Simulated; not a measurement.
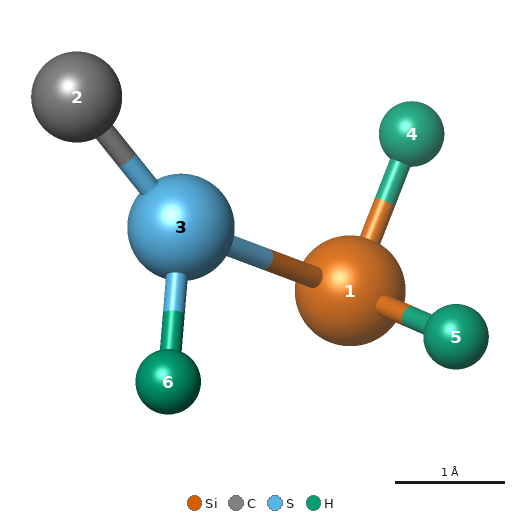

The view is orthographic, and the bar gives the scale. The species has charge −1 and is a spin singlet. Computed geometry: PBE-D4/def2-SVPD optimisation. No frequency run is at hand to confirm it as a minimum.

Give an XYZ file in the frame of the picture: x to the right, y up, z towards the viewer, origin at the mean of the atomic positions.

```xyz
6
CH3SSi
Si   0.70  -0.42  -1.18
C   -1.81   1.35   0.96
S   -0.85   0.16   0.51
H    1.26   1.02  -1.28
H    1.67  -0.85  -0.05
H   -0.97  -1.26   1.05
```

The calculation behind this (6 atoms in its input) took 13 s of wall time on 2 threads of Arm Neoverse V2. The host was shared, so the time is rough. The program was a development build.
